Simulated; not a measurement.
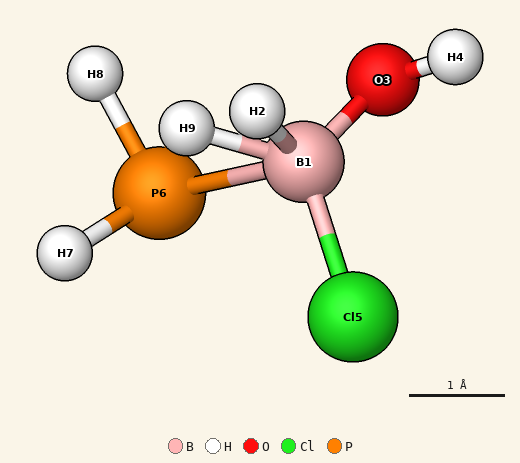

**Figure 1.** The structure as given in the input (ball-and-stick view, seen at a tilt; atoms are numbered from 1 in the order of the input).

**Molecular dynamics, with input and output: BPH₅ClO (part 1 of 3)**

The run: molecular dynamics of BPH₅ClO. Method and program: RKS LDA/6-31G*.

It belongs to a series of runs on one base structure; here: dynamics from the highest image of the converged band. Figures and captions count atoms from 1; the log counts them from 0 in places.

### Input
```yaml
crystal:
  periodic: [false, false, false]
  atoms:
    - { symbol: B, position_ang: [-0.129468, 0.212753, 0.113519] }
    - { symbol: H, position_ang: [-0.523368, -0.336647, 1.240267] }
    - { symbol: O, position_ang: [1.18942, -0.096617, -0.188175] }
    - { symbol: H, position_ang: [1.302252, -1.061242, -0.300602] }
    - { symbol: Cl, position_ang: [-1.520375, -0.157547, -1.003808] }
    - { symbol: P, position_ang: [-0.095613, 2.275059, 0.320487] }
    - { symbol: H, position_ang: [-1.368102, 2.551857, 0.927867] }
    - { symbol: H, position_ang: [0.652742, 2.472998, 1.534913] }
    - { symbol: H, position_ang: [-0.431787, 0.781286, 1.264832] }
basis:
  gaussian: { orbitals: "6-31G*" }
hamiltonian:
  xc: lda
md:
  timestep: 0.5
  n_steps: 200
  ensemble: nve
  temperature: 300.0
  initial_velocities: maxwell_boltzmann
  seed: 3404
```

Launch command:
```bash
dft run input.yaml --threads 1 --pin off --max-ram 2048MiB --backend cpu --events-out ev --progress --plain --runs-dir out
```

### Log
```
Engine: dft, aarch64-unknown-linux-gnu
Functional definition: SPW92
  exchange = slater_x
  correlation = pw_c
945 factors; their error is unknown
mean field evaluation 1: about -24512.3035 eV, gradient 5.1e1 eV
mean field evaluation 2: about -24491.2334 eV, gradient 1.1e2 eV
mean field evaluation 4: about -24517.1938 eV, gradient 5.7e0 eV
mean field evaluation 8: about -24517.2795 eV, gradient 1.4e-1 eV
mean field evaluation 16: about -24517.2364 eV, gradient 1.1e-4 eV
mean field -24517.23635892 eV, -900.9918178108 hartree, gradient 5.0e-5 eV, S^2 0.000000; 0 other end points of the search recorded, 0 dependent functions left out
the calculation of the forces begins
reference -24517.23638710 eV, -900.9918188462 hartree; 25, 25 occupied and 53, 53 virtual orbitals, 945 factors
md step     0: t =     0.00 fs  T =   300.0 K  F+E_penalty+E_count = -24517.23635892 eV  E_kin = 0.271446 eV  conserved = -24516.96491293 eV  (27 SCF iters)
these checks for a lower state are left out or cut short: starts, cluster_reference, orbital_swaps, neighbouring_geometries, increment
945 factors; their error is unknown
mean field -24517.22853685 eV, -900.9915303549 hartree, gradient 8.1e-6 eV, S^2 0.000000; 0 other end points of the search recorded, 0 dependent functions left out
the calculation of the forces begins
reference -24517.22856504 eV, -900.9915313907 hartree; 25, 25 occupied and 53, 53 virtual orbitals, 945 factors
md step     1: t =     0.50 fs  T =   291.5 K  F+E_penalty+E_count = -24517.22853685 eV  E_kin = 0.263749 eV  conserved = -24516.96478767 eV  (31 SCF iters)
[... from here on the SCF iterations and repeated set-up lines of each step are left out, up to the last step ...]
md step     2: t =     1.00 fs  T =   268.2 K  F+E_penalty+E_count = -24517.20701147 eV  E_kin = 0.242634 eV  conserved = -24516.96437719 eV  (31 SCF iters)
md step     3: t =     1.50 fs  T =   237.0 K  F+E_penalty+E_count = -24517.17824451 eV  E_kin = 0.214412 eV  conserved = -24516.96383275 eV  (31 SCF iters)
md step     4: t =     2.00 fs  T =   207.0 K  F+E_penalty+E_count = -24517.15067190 eV  E_kin = 0.187277 eV  conserved = -24516.96339505 eV  (30 SCF iters)
md step     5: t =     2.50 fs  T =   185.5 K  F+E_penalty+E_count = -24517.13108094 eV  E_kin = 0.167840 eV  conserved = -24516.96324098 eV  (30 SCF iters)
md step     6: t =     3.00 fs  T =   175.3 K  F+E_penalty+E_count = -24517.12196208 eV  E_kin = 0.158594 eV  conserved = -24516.96336819 eV  (30 SCF iters)
md step     7: t =     3.50 fs  T =   174.5 K  F+E_penalty+E_count = -24517.12148597 eV  E_kin = 0.157855 eV  conserved = -24516.96363108 eV  (32 SCF iters)
md step     8: t =     4.00 fs  T =   178.8 K  F+E_penalty+E_count = -24517.12563923 eV  E_kin = 0.161769 eV  conserved = -24516.96387002 eV  (31 SCF iters)
md step     9: t =     4.50 fs  T =   184.2 K  F+E_penalty+E_count = -24517.13065186 eV  E_kin = 0.166648 eV  conserved = -24516.96400338 eV  (31 SCF iters)
md step    10: t =     5.00 fs  T =   188.2 K  F+E_penalty+E_count = -24517.13431519 eV  E_kin = 0.170283 eV  conserved = -24516.96403241 eV  (30 SCF iters)
md step    11: t =     5.50 fs  T =   190.1 K  F+E_penalty+E_count = -24517.13604344 eV  E_kin = 0.172045 eV  conserved = -24516.96399883 eV  (30 SCF iters)
md step    12: t =     6.00 fs  T =   190.4 K  F+E_penalty+E_count = -24517.13624522 eV  E_kin = 0.172293 eV  conserved = -24516.96395208 eV  (30 SCF iters)
md step    13: t =     6.50 fs  T =   189.7 K  F+E_penalty+E_count = -24517.13553960 eV  E_kin = 0.171607 eV  conserved = -24516.96393297 eV  (31 SCF iters)
md step    14: t =     7.00 fs  T =   188.0 K  F+E_penalty+E_count = -24517.13411010 eV  E_kin = 0.170145 eV  conserved = -24516.96396505 eV  (31 SCF iters)
md step    15: t =     7.50 fs  T =   184.9 K  F+E_penalty+E_count = -24517.13133987 eV  E_kin = 0.167291 eV  conserved = -24516.96404934 eV  (32 SCF iters)
md step    16: t =     8.00 fs  T =   178.7 K  F+E_penalty+E_count = -24517.12582676 eV  E_kin = 0.161670 eV  conserved = -24516.96415656 eV  (31 SCF iters)
md step    17: t =     8.50 fs  T =   167.6 K  F+E_penalty+E_count = -24517.11587905 eV  E_kin = 0.151653 eV  conserved = -24516.96422629 eV  (27 SCF iters)
md step    18: t =     9.00 fs  T =   150.7 K  F+E_penalty+E_count = -24517.10049784 eV  E_kin = 0.136320 eV  conserved = -24516.96417744 eV  (31 SCF iters)
md step    19: t =     9.50 fs  T =   128.9 K  F+E_penalty+E_count = -24517.08061513 eV  E_kin = 0.116666 eV  conserved = -24516.96394939 eV  (31 SCF iters)
md step    20: t =    10.00 fs  T =   106.5 K  F+E_penalty+E_count = -24517.05993932 eV  E_kin = 0.096373 eV  conserved = -24516.96356593 eV  (31 SCF iters)
md step    21: t =    10.50 fs  T =    89.9 K  F+E_penalty+E_count = -24517.04448087 eV  E_kin = 0.081308 eV  conserved = -24516.96317270 eV  (31 SCF iters)
md step    22: t =    11.00 fs  T =    85.4 K  F+E_penalty+E_count = -24517.04027262 eV  E_kin = 0.077289 eV  conserved = -24516.96298351 eV  (31 SCF iters)
md step    23: t =    11.50 fs  T =    96.2 K  F+E_penalty+E_count = -24517.05016098 eV  E_kin = 0.087026 eV  conserved = -24516.96313463 eV  (31 SCF iters)
md step    24: t =    12.00 fs  T =   119.6 K  F+E_penalty+E_count = -24517.07180364 eV  E_kin = 0.108233 eV  conserved = -24516.96357094 eV  (31 SCF iters)
md step    25: t =    12.50 fs  T =   148.5 K  F+E_penalty+E_count = -24517.09849242 eV  E_kin = 0.134406 eV  conserved = -24516.96408598 eV  (31 SCF iters)
md step    26: t =    13.00 fs  T =   174.4 K  F+E_penalty+E_count = -24517.12223380 eV  E_kin = 0.157762 eV  conserved = -24516.96447195 eV  (31 SCF iters)
md step    27: t =    13.50 fs  T =   190.4 K  F+E_penalty+E_count = -24517.13693313 eV  E_kin = 0.172303 eV  conserved = -24516.96462977 eV  (31 SCF iters)
md step    28: t =    14.00 fs  T =   193.9 K  F+E_penalty+E_count = -24517.14001392 eV  E_kin = 0.175440 eV  conserved = -24516.96457355 eV  (31 SCF iters)
md step    29: t =    14.50 fs  T =   185.6 K  F+E_penalty+E_count = -24517.13231587 eV  E_kin = 0.167943 eV  conserved = -24516.96437240 eV  (30 SCF iters)
md step    30: t =    15.00 fs  T =   169.0 K  F+E_penalty+E_count = -24517.11705843 eV  E_kin = 0.152956 eV  conserved = -24516.96410213 eV  (31 SCF iters)
md step    31: t =    15.50 fs  T =   149.0 K  F+E_penalty+E_count = -24517.09861672 eV  E_kin = 0.134789 eV  conserved = -24516.96382725 eV  (30 SCF iters)
md step    32: t =    16.00 fs  T =   130.2 K  F+E_penalty+E_count = -24517.08143160 eV  E_kin = 0.117827 eV  conserved = -24516.96360484 eV  (31 SCF iters)
md step    33: t =    16.50 fs  T =   116.7 K  F+E_penalty+E_count = -24517.06906594 eV  E_kin = 0.105581 eV  conserved = -24516.96348534 eV  (31 SCF iters)
md step    34: t =    17.00 fs  T =   110.4 K  F+E_penalty+E_count = -24517.06341914 eV  E_kin = 0.099920 eV  conserved = -24516.96349873 eV  (30 SCF iters)
md step    35: t =    17.50 fs  T =   111.3 K  F+E_penalty+E_count = -24517.06430684 eV  E_kin = 0.100676 eV  conserved = -24516.96363119 eV  (27 SCF iters)
md step    36: t =    18.00 fs  T =   117.1 K  F+E_penalty+E_count = -24517.06974658 eV  E_kin = 0.105937 eV  conserved = -24516.96380939 eV  (31 SCF iters)
md step    37: t =    18.50 fs  T =   125.1 K  F+E_penalty+E_count = -24517.07711733 eV  E_kin = 0.113192 eV  conserved = -24516.96392512 eV  (31 SCF iters)
md step    38: t =    19.00 fs  T =   133.6 K  F+E_penalty+E_count = -24517.08476460 eV  E_kin = 0.120857 eV  conserved = -24516.96390785 eV  (31 SCF iters)
md step    39: t =    19.50 fs  T =   142.8 K  F+E_penalty+E_count = -24517.09296718 eV  E_kin = 0.129167 eV  conserved = -24516.96380044 eV  (30 SCF iters)
md step    40: t =    20.00 fs  T =   154.2 K  F+E_penalty+E_count = -24517.10323106 eV  E_kin = 0.139483 eV  conserved = -24516.96374793 eV  (30 SCF iters)
md step    41: t =    20.50 fs  T =   168.3 K  F+E_penalty+E_count = -24517.11613825 eV  E_kin = 0.152263 eV  conserved = -24516.96387565 eV  (30 SCF iters)
md step    42: t =    21.00 fs  T =   182.8 K  F+E_penalty+E_count = -24517.12954378 eV  E_kin = 0.165381 eV  conserved = -24516.96416275 eV  (30 SCF iters)
md step    43: t =    21.50 fs  T =   192.8 K  F+E_penalty+E_count = -24517.13893425 eV  E_kin = 0.174488 eV  conserved = -24516.96444582 eV  (30 SCF iters)
md step    44: t =    22.00 fs  T =   193.7 K  F+E_penalty+E_count = -24517.13985695 eV  E_kin = 0.175303 eV  conserved = -24516.96455402 eV  (30 SCF iters)
md step    45: t =    22.50 fs  T =   183.6 K  F+E_penalty+E_count = -24517.13052012 eV  E_kin = 0.166099 eV  conserved = -24516.96442109 eV  (30 SCF iters)
md step    46: t =    23.00 fs  T =   164.4 K  F+E_penalty+E_count = -24517.11286625 eV  E_kin = 0.148767 eV  conserved = -24516.96409948 eV  (29 SCF iters)
md step    47: t =    23.50 fs  T =   141.6 K  F+E_penalty+E_count = -24517.09184276 eV  E_kin = 0.128140 eV  conserved = -24516.96370236 eV  (30 SCF iters)
md step    48: t =    24.00 fs  T =   121.9 K  F+E_penalty+E_count = -24517.07365532 eV  E_kin = 0.110306 eV  conserved = -24516.96334930 eV  (29 SCF iters)
md step    49: t =    24.50 fs  T =   111.3 K  F+E_penalty+E_count = -24517.06387030 eV  E_kin = 0.100737 eV  conserved = -24516.96313345 eV  (30 SCF iters)
md step    50: t =    25.00 fs  T =   113.6 K  F+E_penalty+E_count = -24517.06589987 eV  E_kin = 0.102789 eV  conserved = -24516.96311079 eV  (30 SCF iters)
md step    51: t =    25.50 fs  T =   129.1 K  F+E_penalty+E_count = -24517.08009692 eV  E_kin = 0.116804 eV  conserved = -24516.96329278 eV  (30 SCF iters)
md step    52: t =    26.00 fs  T =   154.7 K  F+E_penalty+E_count = -24517.10358454 eV  E_kin = 0.139944 eV  conserved = -24516.96364061 eV  (31 SCF iters)
md step    53: t =    26.50 fs  T =   184.4 K  F+E_penalty+E_count = -24517.13091069 eV  E_kin = 0.166848 eV  conserved = -24516.96406260 eV  (27 SCF iters)
md step    54: t =    27.00 fs  T =   211.2 K  F+E_penalty+E_count = -24517.15553781 eV  E_kin = 0.191112 eV  conserved = -24516.96442572 eV  (30 SCF iters)
md step    55: t =    27.50 fs  T =   229.1 K  F+E_penalty+E_count = -24517.17193507 eV  E_kin = 0.207338 eV  conserved = -24516.96459711 eV  (29 SCF iters)
md step    56: t =    28.00 fs  T =   235.5 K  F+E_penalty+E_count = -24517.17760332 eV  E_kin = 0.213091 eV  conserved = -24516.96451213 eV  (28 SCF iters)
md step    57: t =    28.50 fs  T =   231.8 K  F+E_penalty+E_count = -24517.17397547 eV  E_kin = 0.209736 eV  conserved = -24516.96423920 eV  (30 SCF iters)
md step    58: t =    29.00 fs  T =   222.5 K  F+E_penalty+E_count = -24517.16531855 eV  E_kin = 0.201361 eV  conserved = -24516.96395741 eV  (28 SCF iters)
md step    59: t =    29.50 fs  T =   212.4 K  F+E_penalty+E_count = -24517.15602792 eV  E_kin = 0.192198 eV  conserved = -24516.96382976 eV  (29 SCF iters)
md step    60: t =    30.00 fs  T =   203.7 K  F+E_penalty+E_count = -24517.14820964 eV  E_kin = 0.184341 eV  conserved = -24516.96386836 eV  (28 SCF iters)
md step    61: t =    30.50 fs  T =   196.2 K  F+E_penalty+E_count = -24517.14145588 eV  E_kin = 0.177512 eV  conserved = -24516.96394406 eV  (29 SCF iters)
md step    62: t =    31.00 fs  T =   188.7 K  F+E_penalty+E_count = -24517.13470335 eV  E_kin = 0.170780 eV  conserved = -24516.96392353 eV  (29 SCF iters)
md step    63: t =    31.50 fs  T =   181.7 K  F+E_penalty+E_count = -24517.12823022 eV  E_kin = 0.164450 eV  conserved = -24516.96378001 eV  (29 SCF iters)
md step    64: t =    32.00 fs  T =   177.4 K  F+E_penalty+E_count = -24517.12414212 eV  E_kin = 0.160554 eV  conserved = -24516.96358829 eV  (28 SCF iters)
md step    65: t =    32.50 fs  T =   178.9 K  F+E_penalty+E_count = -24517.12533752 eV  E_kin = 0.161891 eV  conserved = -24516.96344679 eV  (28 SCF iters)
md step    66: t =    33.00 fs  T =   188.6 K  F+E_penalty+E_count = -24517.13402768 eV  E_kin = 0.170612 eV  conserved = -24516.96341603 eV  (28 SCF iters)
md step    67: t =    33.50 fs  T =   206.9 K  F+E_penalty+E_count = -24517.15075169 eV  E_kin = 0.187246 eV  conserved = -24516.96350583 eV  (29 SCF iters)
md step    68: t =    34.00 fs  T =   232.6 K  F+E_penalty+E_count = -24517.17415322 eV  E_kin = 0.210462 eV  conserved = -24516.96369131 eV  (28 SCF iters)
md step    69: t =    34.50 fs  T =   262.4 K  F+E_penalty+E_count = -24517.20131456 eV  E_kin = 0.237381 eV  conserved = -24516.96393392 eV  (28 SCF iters)
md step    70: t =    35.00 fs  T =   292.0 K  F+E_penalty+E_count = -24517.22836696 eV  E_kin = 0.264179 eV  conserved = -24516.96418785 eV  (29 SCF iters)
md step    71: t =    35.50 fs  T =   317.1 K  F+E_penalty+E_count = -24517.25127941 eV  E_kin = 0.286888 eV  conserved = -24516.96439176 eV  (29 SCF iters)
md step    72: t =    36.00 fs  T =   334.2 K  F+E_penalty+E_count = -24517.26689304 eV  E_kin = 0.302426 eV  conserved = -24516.96446694 eV  (27 SCF iters)
md step    73: t =    36.50 fs  T =   342.4 K  F+E_penalty+E_count = -24517.27417795 eV  E_kin = 0.309838 eV  conserved = -24516.96434007 eV  (29 SCF iters)
md step    74: t =    37.00 fs  T =   344.1 K  F+E_penalty+E_count = -24517.27530756 eV  E_kin = 0.311306 eV  conserved = -24516.96400200 eV  (29 SCF iters)
md step    75: t =    37.50 fs  T =   345.0 K  F+E_penalty+E_count = -24517.27568385 eV  E_kin = 0.312123 eV  conserved = -24516.96356091 eV  (29 SCF iters)
md step    76: t =    38.00 fs  T =   352.5 K  F+E_penalty+E_count = -24517.28218346 eV  E_kin = 0.318965 eV  conserved = -24516.96321856 eV  (28 SCF iters)
md step    77: t =    38.50 fs  T =   372.4 K  F+E_penalty+E_count = -24517.30007825 eV  E_kin = 0.336936 eV  conserved = -24516.96314235 eV  (29 SCF iters)
md step    78: t =    39.00 fs  T =   405.8 K  F+E_penalty+E_count = -24517.33054891 eV  E_kin = 0.367215 eV  conserved = -24516.96333343 eV  (28 SCF iters)
md step    79: t =    39.50 fs  T =   449.8 K  F+E_penalty+E_count = -24517.37065669 eV  E_kin = 0.407020 eV  conserved = -24516.96363688 eV  (29 SCF iters)
md step    80: t =    40.00 fs  T =   499.3 K  F+E_penalty+E_count = -24517.41562755 eV  E_kin = 0.451747 eV  conserved = -24516.96388036 eV  (29 SCF iters)
md step    81: t =    40.50 fs  T =   549.8 K  F+E_penalty+E_count = -24517.46148046 eV  E_kin = 0.497491 eV  conserved = -24516.96398991 eV  (28 SCF iters)
md step    82: t =    41.00 fs  T =   599.3 K  F+E_penalty+E_count = -24517.50626083 eV  E_kin = 0.542262 eV  conserved = -24516.96399871 eV  (28 SCF iters)
md step    83: t =    41.50 fs  T =   647.3 K  F+E_penalty+E_count = -24517.54965200 eV  E_kin = 0.585666 eV  conserved = -24516.96398618 eV  (29 SCF iters)
md step    84: t =    42.00 fs  T =   693.8 K  F+E_penalty+E_count = -24517.59180994 eV  E_kin = 0.627792 eV  conserved = -24516.96401836 eV  (28 SCF iters)
md step    85: t =    42.50 fs  T =   738.5 K  F+E_penalty+E_count = -24517.63234006 eV  E_kin = 0.668222 eV  conserved = -24516.96411812 eV  (29 SCF iters)
md step    86: t =    43.00 fs  T =   779.9 K  F+E_penalty+E_count = -24517.66992154 eV  E_kin = 0.705662 eV  conserved = -24516.96425971 eV  (29 SCF iters)
md step    87: t =    43.50 fs  T =   816.0 K  F+E_penalty+E_count = -24517.70267699 eV  E_kin = 0.738296 eV  conserved = -24516.96438113 eV  (28 SCF iters)
md step    88: t =    44.00 fs  T =   845.1 K  F+E_penalty+E_count = -24517.72908349 eV  E_kin = 0.764668 eV  conserved = -24516.96441571 eV  (27 SCF iters)
md step    89: t =    44.50 fs  T =   867.2 K  F+E_penalty+E_count = -24517.74896681 eV  E_kin = 0.784642 eV  conserved = -24516.96432481 eV  (29 SCF iters)
md step    90: t =    45.00 fs  T =   884.1 K  F+E_penalty+E_count = -24517.76404948 eV  E_kin = 0.799926 eV  conserved = -24516.96412312 eV  (29 SCF iters)
```

Timing: the LDA/6-31G* dynamics run behind this (9 atoms in its input) took 5.2 min on one thread of Arm Neoverse V1, with a peak memory of 0.11 GiB. The host was shared, and the program was a development build.
